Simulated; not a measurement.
Molecular dynamics of SiNH$_{3}$Cl$_{2}$ (part 3 of 3)

Continued. System: SiNH$_{3}$Cl$_{2}$. Method: RHF/def2-SVP. It belongs to a series of runs on one base structure; here: dynamics from the start.

Geometry of the input (Å):
```
Si -0.0027  -0.0130  0.0636
N  0.0571  -0.0932  1.7557
H  -0.7574  -0.3049  2.2990
H  0.7446  0.4088  2.2833
Cl 1.9364  -0.0033  -0.6304
Cl -0.9172  1.6981  -0.6658
H  -0.7431  -1.1458  -0.4903
```

## Log, continued
```
md step   236: t =    59.00 fs  T =   152.1 K  F+E_penalty+E_count = -34390.83851270 eV  E_kin = 0.098273 eV  conserved = -34390.75795466 eV  (24 SCF iters)
md step   237: t =    59.25 fs  T =   151.9 K  F+E_penalty+E_count = -34390.83825985 eV  E_kin = 0.098156 eV  conserved = -34390.75797150 eV  (25 SCF iters)
md step   238: t =    59.50 fs  T =   151.9 K  F+E_penalty+E_count = -34390.83814636 eV  E_kin = 0.098181 eV  conserved = -34390.75798659 eV  (25 SCF iters)
md step   239: t =    59.75 fs  T =   151.8 K  F+E_penalty+E_count = -34390.83793863 eV  E_kin = 0.098116 eV  conserved = -34390.75799811 eV  (25 SCF iters)
md step   240: t =    60.00 fs  T =   151.3 K  F+E_penalty+E_count = -34390.83745862 eV  E_kin = 0.097783 eV  conserved = -34390.75800498 eV  (25 SCF iters)
md step   241: t =    60.25 fs  T =   150.2 K  F+E_penalty+E_count = -34390.83660065 eV  E_kin = 0.097078 eV  conserved = -34390.75800694 eV  (25 SCF iters)
md step   242: t =    60.50 fs  T =   148.5 K  F+E_penalty+E_count = -34390.83533552 eV  E_kin = 0.095969 eV  conserved = -34390.75800453 eV  (24 SCF iters)
md step   243: t =    60.75 fs  T =   146.2 K  F+E_penalty+E_count = -34390.83370228 eV  E_kin = 0.094494 eV  conserved = -34390.75799886 eV  (25 SCF iters)
md step   244: t =    61.00 fs  T =   143.5 K  F+E_penalty+E_count = -34390.83179067 eV  E_kin = 0.092740 eV  conserved = -34390.75799140 eV  (25 SCF iters)
md step   245: t =    61.25 fs  T =   140.5 K  F+E_penalty+E_count = -34390.82971846 eV  E_kin = 0.090824 eV  conserved = -34390.75798362 eV  (25 SCF iters)
md step   246: t =    61.50 fs  T =   137.5 K  F+E_penalty+E_count = -34390.82760834 eV  E_kin = 0.088867 eV  conserved = -34390.75797675 eV  (25 SCF iters)
md step   247: t =    61.75 fs  T =   134.6 K  F+E_penalty+E_count = -34390.82556851 eV  E_kin = 0.086976 eV  conserved = -34390.75797161 eV  (25 SCF iters)
md step   248: t =    62.00 fs  T =   131.9 K  F+E_penalty+E_count = -34390.82367968 eV  E_kin = 0.085232 eV  conserved = -34390.75796859 eV  (25 SCF iters)
md step   249: t =    62.25 fs  T =   129.5 K  F+E_penalty+E_count = -34390.82198939 eV  E_kin = 0.083682 eV  conserved = -34390.75796744 eV  (34 SCF iters)
these checks for a lower state are left out or cut short: starts, cluster_reference, orbital_swaps, neighbouring_geometries, increment
841 factors; integrals over basis functions are off by at most 3.2e-4 eV
mean field -34390.82051394 eV, -1263.8393429518 hartree, gradient 1.1e-5 eV, S^2 0.000000; 0 other end points of the search recorded, 0 dependent functions left out
the calculation of the forces begins
reference -34390.82051394 eV, -1263.8393429518 hartree; 29, 29 occupied and 54, 54 virtual orbitals, 841 factors
841 factors; integrals over basis functions are off by at most 3.2e-4 eV
mean field -34390.82051394 eV, -1263.8393429518 hartree, gradient 1.1e-5 eV, S^2 0.000000; 1 other end points of the search recorded, 0 dependent functions left out
the calculation of the forces begins
reference -34390.82051394 eV, -1263.8393429518 hartree; 29, 29 occupied and 54, 54 virtual orbitals, 841 factors
md step   250: t =    62.50 fs  T =   127.4 K  F+E_penalty+E_count = -34390.82051394 eV  E_kin = 0.082344 eV  conserved = -34390.75796776 eV  (35 SCF iters)
```

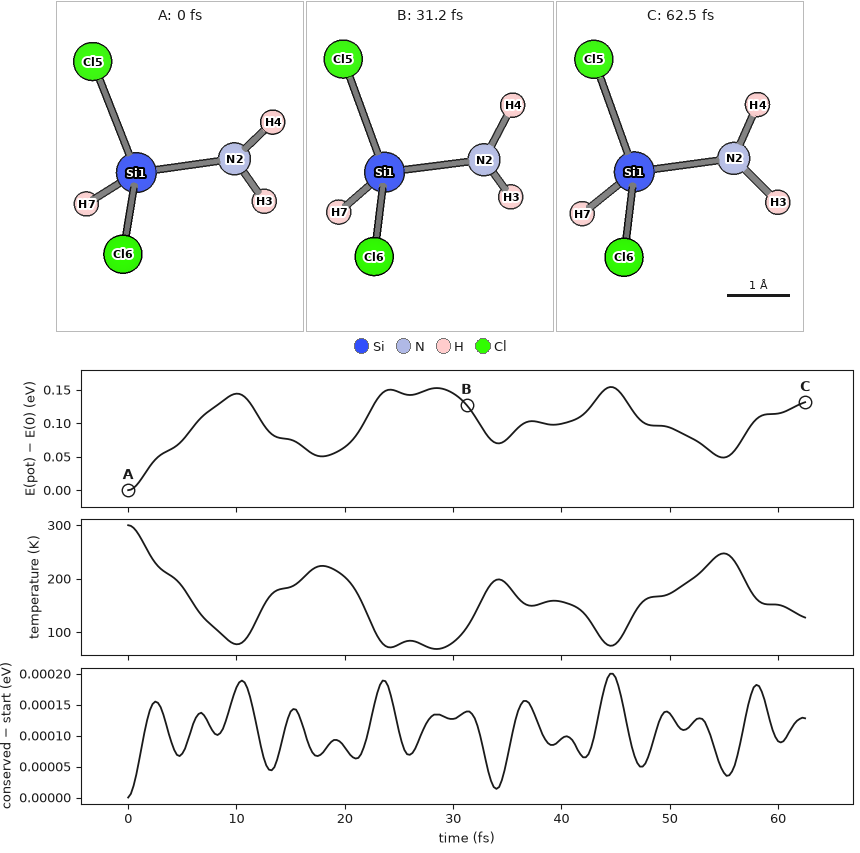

Figure 1. Frames of the molecular dynamics (ball-and-stick, seen at a tilt) above the curves, on which the letters mark them. The trajectory kept here has 251 frames over 62.5 fs. The temperature starts at 300 K, ranges from 69 to 300 K and averages 162 K over the second half. The potential energy ends 0.131 eV above its first value. The conserved quantity stays within 0.0002 eV. After an unweighted best fit of the last frame on the first, the root-mean-square displacement is 0.24 Å, and H3 has moved furthest (0.42 Å).

```
Total energy: -34390.82051394 eV, -1263.8393429518 hartree
Atom 0 at     0.016666     0.001540     0.021027 Å, force    -1.448600    -0.056342     0.461142 eV/Å
Atom 1 at     0.063133    -0.087091     1.735040 Å, force    -0.389599     0.297452    -0.152305 eV/Å
Atom 2 at    -0.663919     0.232364     2.373976 Å, force     0.452123    -0.305642    -0.754451 eV/Å
Atom 3 at     0.967417     0.056034     2.125709 Å, force     0.302409     0.006000     0.363910 eV/Å
Atom 4 at     1.965149    -0.032343    -0.598000 Å, force     0.077508    -0.083942    -0.155358 eV/Å
Atom 5 at    -0.969212     1.704086    -0.650438 Å, force     0.287248     0.233375     0.048533 eV/Å
Atom 6 at    -0.863912    -1.010895    -0.613063 Å, force     0.718912    -0.090901     0.188529 eV/Å
Dipole moment:    -0.005577    -0.131472     0.435627 e Å
```

## Trajectory as extended XYZ (Å, eV, eV/Å), 14 of the 251 frames kept, from step=0 to step=250
```
7
Properties=species:S:1:pos:R:3:forces:R:3 step=0 time_fs=0.0 energy=-34390.95199 temperature=300.0
Si   -0.0027   -0.0130    0.0636    0.0022   0.0011  -0.0056
N     0.0571   -0.0932    1.7557   -0.0060  -0.0004  -0.0055
H    -0.7574   -0.3049    2.2990    0.0018  -0.0017   0.0029
H     0.7446    0.4088    2.2833    0.0006   0.0005   0.0038
Cl    1.9364   -0.0033   -0.6304   -0.0012  -0.0006  -0.0009
Cl   -0.9172    1.6981   -0.6658    0.0008  -0.0002   0.0004
H    -0.7431   -1.1458   -0.4903    0.0018   0.0013   0.0049
7
Properties=species:S:1:pos:R:3:forces:R:3 step=19 time_fs=4.8 energy=-34390.88171 temperature=191.4
Si   -0.0095   -0.0049    0.0643    0.9744   0.2118  -0.2685
N     0.0557   -0.0774    1.7438    0.1370   0.0099   0.3537
H    -0.7363   -0.3454    2.2869   -0.1333  -0.0143   0.2110
H     0.8003    0.3149    2.2947   -0.2095  -0.0593  -0.1893
Cl    1.9404   -0.0108   -0.6282    0.0946   0.2206   0.0593
Cl   -0.9225    1.6978   -0.6624   -0.1263  -0.0666  -0.0372
H    -0.5649   -1.1840   -0.5395   -0.7369  -0.3020  -0.1291
7
Properties=species:S:1:pos:R:3:forces:R:3 step=38 time_fs=9.5 energy=-34390.81020 temperature=81.1
Si   -0.0096    0.0035    0.0624    0.6522  -1.0951  -1.0339
N     0.0534   -0.0626    1.7372   -0.8827  -0.4418   0.6685
H    -0.7217   -0.3843    2.3017    0.3894   0.2177  -0.2571
H     0.8350    0.2217    2.2829    0.2632   0.1465   0.0799
Cl    1.9449   -0.0170   -0.6257    0.1220   0.3220   0.0896
Cl   -0.9286    1.6972   -0.6592   -0.1646  -0.0664  -0.0707
H    -0.5240   -1.2514   -0.5976   -0.3794   0.9169   0.5238
7
Properties=species:S:1:pos:R:3:forces:R:3 step=58 time_fs=14.5 energy=-34390.87503 temperature=182.1
Si   -0.0039    0.0051    0.0531    0.6598  -0.0183  -0.0497
N     0.0445   -0.0514    1.7394    1.0083   0.2223  -0.0392
H    -0.6821   -0.3999    2.3050   -0.6875  -0.2419   0.4750
H     0.8877    0.1403    2.2600   -0.3666  -0.0219  -0.2513
Cl    1.9504   -0.0215   -0.6225    0.0744   0.2418   0.0642
Cl   -0.9360    1.6962   -0.6563   -0.0896   0.0439  -0.0977
H    -0.5827   -1.1623   -0.5658   -0.5989  -0.2260  -0.1014
7
Properties=species:S:1:pos:R:3:forces:R:3 step=77 time_fs=19.2 energy=-34390.89500 temperature=214.4
Si    0.0060    0.0054    0.0432   -0.3366  -0.0739   0.3910
N     0.0412   -0.0413    1.7441   -0.5805  -0.4959   0.0602
H    -0.6953   -0.4217    2.3361    0.5982   0.3892  -0.5877
H     0.9084    0.0692    2.2174    0.2388   0.0798   0.3178
Cl    1.9561   -0.0243   -0.6190   -0.0415   0.0626  -0.0031
Cl   -0.9436    1.6955   -0.6542    0.0649   0.2069  -0.1181
H    -0.7541   -1.0945   -0.5398    0.0566  -0.1686  -0.0600
7
Properties=species:S:1:pos:R:3:forces:R:3 step=96 time_fs=24.0 energy=-34390.80207 temperature=72.0
Si    0.0133    0.0050    0.0361   -1.4772  -0.5063   0.4206
N     0.0388   -0.0352    1.7466    1.4871   0.1879  -0.9114
H    -0.6728   -0.4069    2.3148   -0.7365  -0.2936   0.4280
H     0.9313    0.0103    2.2119   -0.3507   0.0486   0.0171
Cl    1.9616   -0.0267   -0.6156   -0.1387  -0.0606  -0.0619
Cl   -0.9508    1.6960   -0.6527    0.2150   0.2981  -0.1228
H    -0.9079   -1.0585   -0.5240    1.0009   0.3258   0.2304
7
Properties=species:S:1:pos:R:3:forces:R:3 step=115 time_fs=28.8 energy=-34390.79961 temperature=69.0
Si    0.0107    0.0019    0.0327   -0.3673   0.8097   0.9825
N     0.0492   -0.0300    1.7399   -0.2911  -0.5352   0.0938
H    -0.7085   -0.4031    2.3070    0.5081   0.3574  -0.5290
H     0.9193   -0.0372    2.2296    0.0985   0.1028   0.1211
Cl    1.9662   -0.0294   -0.6125   -0.2388  -0.0863  -0.0931
Cl   -0.9568    1.6983   -0.6520    0.2562   0.2871  -0.1180
H    -0.8856   -0.9883   -0.4785    0.0344  -0.9354  -0.4574
7
Properties=species:S:1:pos:R:3:forces:R:3 step=135 time_fs=33.8 energy=-34390.87994 temperature=195.1
Si    0.0041    0.0038    0.0362   -0.1865   0.0901   0.1578
N     0.0630   -0.0303    1.7306    0.1647  -0.1422  -0.2284
H    -0.7194   -0.3597    2.2468   -0.3413  -0.0433   0.2910
H     0.9078   -0.0629    2.2612    0.1380   0.0992  -0.0249
Cl    1.9696   -0.0328   -0.6098   -0.3123   0.0040  -0.0764
Cl   -0.9615    1.7026   -0.6520    0.2106   0.0272  -0.0551
H    -0.8215   -1.0830   -0.5123    0.3267  -0.0352  -0.0639
7
Properties=species:S:1:pos:R:3:forces:R:3 step=154 time_fs=38.5 energy=-34390.85271 temperature=156.1
Si   -0.0033    0.0067    0.0410    0.2168  -0.7553  -0.7658
N     0.0763   -0.0341    1.7208   -0.4336  -0.2817   0.5946
H    -0.7529   -0.3091    2.2211    0.2918   0.1546   0.1411
H     0.9113   -0.0661    2.2808   -0.2158   0.0691  -0.2865
Cl    1.9708   -0.0360   -0.6076   -0.2945   0.1494  -0.0432
Cl   -0.9647    1.7068   -0.6524    0.1316  -0.2253   0.0059
H    -0.7041   -1.1938   -0.5648    0.3035   0.8892   0.3539
7
Properties=species:S:1:pos:R:3:forces:R:3 step=173 time_fs=43.2 energy=-34390.81543 temperature=101.3
Si   -0.0084    0.0054    0.0410    1.4285   0.6138  -0.2008
N     0.0827   -0.0419    1.7169   -1.1365  -0.1450   0.2095
H    -0.7539   -0.2303    2.2391    0.2074   0.1057   0.1915
H     0.9073   -0.0551    2.2644    0.4736   0.0487   0.1652
Cl    1.9704   -0.0383   -0.6058   -0.1471   0.2895  -0.0036
Cl   -0.9671    1.7098   -0.6528    0.0764  -0.3602   0.0480
H    -0.5445   -1.1628   -0.5662   -0.9023  -0.5525  -0.4098
7
Properties=species:S:1:pos:R:3:forces:R:3 step=192 time_fs=48.0 energy=-34390.85416 temperature=163.7
Si   -0.0040    0.0068    0.0385    0.7140  -0.3253  -0.5670
N     0.0774   -0.0516    1.7186    0.3582  -0.0397   0.5735
H    -0.7260   -0.1354    2.3021   -0.1751   0.0440   0.1798
H     0.9437   -0.0324    2.2424   -0.4773   0.0239  -0.4234
Cl    1.9690   -0.0389   -0.6039   -0.0283   0.3141   0.0277
Cl   -0.9690    1.7106   -0.6528    0.0960  -0.3635   0.0690
H    -0.5411   -1.1922   -0.6242   -0.4875   0.3466   0.1405
7
Properties=species:S:1:pos:R:3:forces:R:3 step=212 time_fs=53.0 energy=-34390.88402 temperature=215.0
Si    0.0063    0.0062    0.0317   -0.4615  -0.6727  -0.3292
N     0.0697   -0.0633    1.7274   -0.8587  -0.0331   0.0822
H    -0.7008   -0.0158    2.3860    0.4291   0.0024  -0.6343
H     0.9517   -0.0017    2.1730    0.5124   0.0364   0.3241
Cl    1.9673   -0.0376   -0.6018    0.0474   0.1926   0.0083
Cl   -0.9704    1.7092   -0.6524    0.1775  -0.2146   0.0733
H    -0.6483   -1.1593   -0.6596    0.1539   0.6889   0.4756
7
Properties=species:S:1:pos:R:3:forces:R:3 step=231 time_fs=57.8 energy=-34390.85001 temperature=168.7
Si    0.0137    0.0016    0.0233   -0.4209   0.8690   1.0236
N     0.0599   -0.0748    1.7359    1.5915  -0.0932  -0.8720
H    -0.6560    0.1015    2.3931   -0.6333   0.1457   0.2284
H     0.9863    0.0305    2.1337   -0.5912  -0.0716   0.0194
Cl    1.9660   -0.0351   -0.5997    0.0946   0.0261  -0.0669
Cl   -0.9706    1.7065   -0.6516    0.2540   0.0654   0.0526
H    -0.7431   -1.0157   -0.6138   -0.2946  -0.9413  -0.3850
7
Properties=species:S:1:pos:R:3:forces:R:3 step=250 time_fs=62.5 energy=-34390.82051 temperature=127.4
Si    0.0167    0.0015    0.0210   -1.4486  -0.0563   0.4611
N     0.0631   -0.0871    1.7350   -0.3896   0.2975  -0.1523
H    -0.6639    0.2324    2.3740    0.4521  -0.3056  -0.7545
H     0.9674    0.0560    2.1257    0.3024   0.0060   0.3639
Cl    1.9651   -0.0323   -0.5980    0.0775  -0.0839  -0.1554
Cl   -0.9692    1.7041   -0.6504    0.2872   0.2334   0.0485
H    -0.8639   -1.0109   -0.6131    0.7189  -0.0909   0.1885
```

## Key numbers

```tsv
quantity	value
outcome	finished
mean temperature over the second half	162 K
trajectory	250 steps, 62.5 fs
ensemble	nvt_nose_hoover
temperature in the input	300.0 K
time step	0.25 fs
potential energy (last step)	−34390.8205 eV
mean-field energy (last step)	−34390.8205 eV
largest force (length of the vector) (last step)	1.521 eV/Å
wall time	6.3 min
peak memory	0.17 GiB
```

## Notes

So short a trajectory is not equilibrated. The mean temperature stays far from the 300 K of the thermostat over the second half: the run isn't equilibrated.

Hardware used: one thread of Intel Xeon Platinum 8259CL (Skylake/Cascade Lake). The host was shared, and the program was a development build.
